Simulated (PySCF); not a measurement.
# C$_{8}$H$_{12}$N$_{2}$: NMR shielding calculation

The run: NMR shielding calculation of C$_{8}$H$_{12}$N$_{2}$. Method and program: GIAO PBE0/6-31G* NMR shielding, non-relativistic, gas phase (PySCF 2.14.0).

The geometry comes from this level: GFN2-xTB. Figures and captions count atoms from 1; the log counts them from 0 in places.

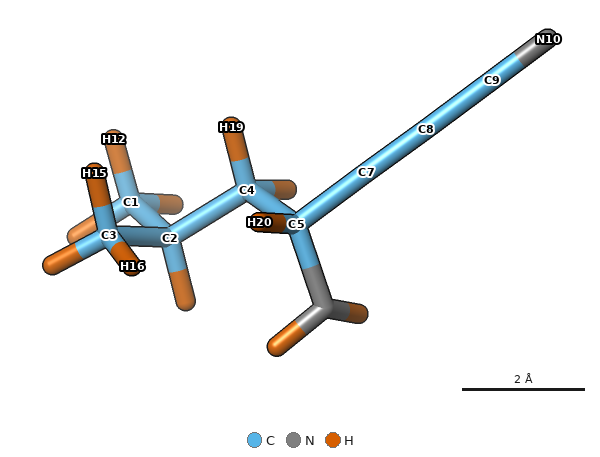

*The structure as given in the input (stick view, seen at a tilt; atoms are numbered from 1 in the order of the input).*

### Results in brief

- outcome: converged
- total energy: −420.977856 hartree
- HOMO: −7.25 eV
- LUMO: −0.86 eV
- dipole moment: 6.21 D
- isotropic shielding, C: 99.2 to 176.4 ppm
- isotropic shielding, N: 3.2 to 235.0 ppm
- isotropic shielding, H: 28.6 to 32.5 ppm
- hardware: 1 CPU thread, shared host
- wall time: 25 s
- peak memory: 0.81 GiB

### Input file
```
{"job": {"xc": "PBE0", "basis": "6-31G*", "kind": "nmr", "pop": false}, "charge": 0, "multiplicity": 1}
C     -1.946942     1.773804    -0.409178
C     -1.379681     0.360782    -0.281688
C     -2.115790    -0.399398     0.819510
C      0.126913     0.444997    -0.010891
C      0.846078    -0.926721     0.015567
N      0.755594    -1.705075    -1.209942
C      2.245882    -0.693080     0.312542
C      3.413611    -0.454110     0.508280
C      4.726935    -0.194785     0.757540
N      5.834343     0.033205     0.964227
H     -1.446064     2.322914    -1.203603
H     -1.813433     2.320320     0.522001
H     -3.009834     1.737537    -0.636376
H     -1.543798    -0.155845    -1.235494
H     -1.917908     0.053297     1.788937
H     -1.814288    -1.443702     0.857478
H     -3.188352    -0.368447     0.641269
H      0.593726     1.059072    -0.787046
H      0.292443     0.941235     0.948217
H      0.432280    -1.543200     0.824019
H     -0.203869    -1.971129    -1.394096
H      1.101742    -1.172286    -2.000652
```

The first line tells a small driver script what to run in PySCF; the rest is the geometry in Å.

Launched with:
```bash
OMP_NUM_THREADS=1 python <driver script> task.json out
```

### Log
```
coarse grid: 18256 points
cycle   1  E = -420.9741809518  dE =  1.318e+00  |g| = 5.925e-01  |ddm| = 5.250e+00
cycle   2  E = -420.8580500287  dE =  1.161e-01  |g| = 9.284e-01  |ddm| = 2.657e+00
cycle   3  E = -421.0448916607  dE = -1.868e-01  |g| = 2.747e-01  |ddm| = 2.022e+00
cycle   4  E = -421.0627400020  dE = -1.785e-02  |g| = 5.306e-02  |ddm| = 4.159e-01
cycle   5  E = -421.0633617338  dE = -6.217e-04  |g| = 1.738e-02  |ddm| = 1.035e-01
cycle   6  E = -421.0634134551  dE = -5.172e-05  |g| = 1.013e-02  |ddm| = 2.171e-02
cycle   7  E = -421.0634377217  dE = -2.427e-05  |g| = 2.336e-03  |ddm| = 1.019e-02
cycle   8  E = -421.0634390568  dE = -1.335e-06  |g| = 3.996e-04  |ddm| = 2.515e-03
final grid: 176112 points
cycle   9  E = -420.9778296969  dE = -5.684e-05  |g| = 9.900e-03  |ddm| = 6.277e-02
cycle  10  E = -420.9778232451  dE =  6.452e-06  |g| = 1.126e-02  |ddm| = 2.341e-02
cycle  11  E = -420.9778544634  dE = -3.122e-05  |g| = 2.235e-03  |ddm| = 1.230e-02
cycle  12  E = -420.9778556706  dE = -1.207e-06  |g| = 6.089e-04  |ddm| = 2.211e-03
cycle  13  E = -420.9778557580  dE = -8.734e-08  |g| = 1.137e-04  |ddm| = 8.287e-04
cycle  14  E = -420.9778557608  dE = -2.837e-09  |g| = 3.976e-05  |ddm| = 1.609e-04
cycle  15  E = -420.9778557611  dE = -3.081e-10  |g| = 1.923e-05  |ddm| = 6.242e-05
```

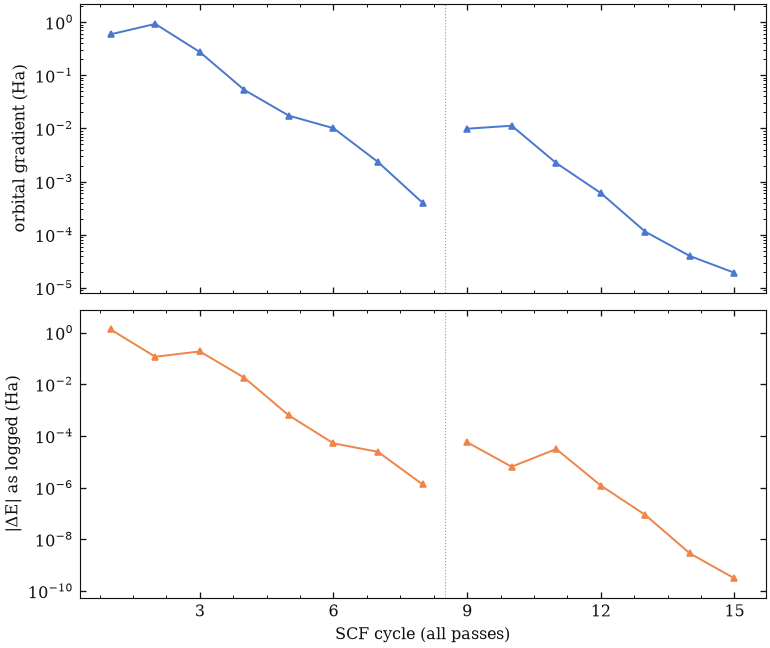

*Convergence of the self-consistent field: orbital gradient and size of the energy change against the SCF cycle. The dotted line marks the change from a coarse to the final integration grid.*

The first 8 cycles use a coarse grid, the final grid takes over at cycle 9, and the field converges after 15 cycles in all.

```
converged SCF energy = -420.9778557611

GIAO shielding tensors (ppm)
atom      isotropic    diamagn.    paramagn.     s11        s22        s33       span
  0 C      171.708     247.738     -76.029    153.482    166.073    195.569     42.087
  1 C      171.005     240.004     -68.999    164.973    172.255    175.787     10.814
  2 C      176.400     248.642     -72.242    163.650    170.959    194.590     30.941
  3 C      147.411     248.460    -101.049    130.803    142.281    169.149     38.346
  4 C      154.144     245.932     -91.788    133.988    158.495    169.950     35.962
  5 N      234.987     316.615     -81.629    201.886    240.541    262.532     60.646
  6 C      115.114     271.015    -155.901     17.491     24.762    303.089    285.598
  7 C      139.213     235.748     -96.534     77.060     84.264    256.315    179.255
  8 C       99.216     269.239    -170.023      3.765      4.023    289.860    286.095
  9 N        3.208     347.085    -343.877   -159.510   -150.621    319.755    479.266
 10 H       31.356      30.299       1.057     26.837     29.526     37.703     10.867
 11 H       31.502      30.487       1.015     28.218     29.653     36.635      8.416
 12 H       31.184      30.104       1.080     26.773     28.848     37.932     11.159
 13 H       30.583      31.675      -1.092     26.765     30.234     34.751      7.986
 14 H       31.871      30.967       0.904     28.643     29.665     37.303      8.660
 15 H       31.256      30.893       0.364     26.018     31.123     36.628     10.610
 16 H       31.319      30.567       0.751     26.900     29.044     38.012     11.113
 17 H       30.769      33.452      -2.683     26.229     31.680     34.397      8.168
 18 H       30.867      33.266      -2.399     26.565     32.341     33.696      7.132
 19 H       28.600      29.632      -1.032     25.102     28.857     31.841      6.739
 20 H       31.554      30.442       1.112     24.122     30.167     40.374     16.251
 21 H       32.475      30.657       1.817     26.995     29.596     40.833     13.839
```

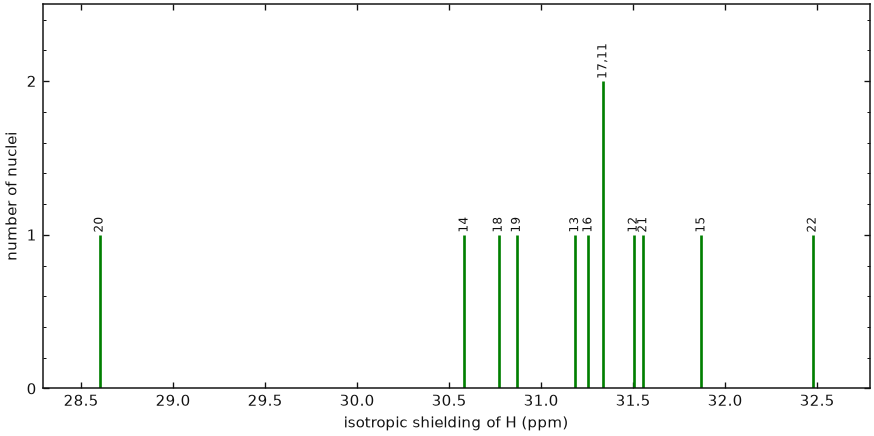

*Isotropic shieldings of the hydrogen nuclei in this fixed geometry, labelled by atom number; shielding grows to the right, so chemical shift grows to the left.*

The least shielded is H20 (28.6 ppm), the most shielded H22 (32.5 ppm).

Hardware: one thread of Arm Neoverse V1. The machine was shared with other jobs.
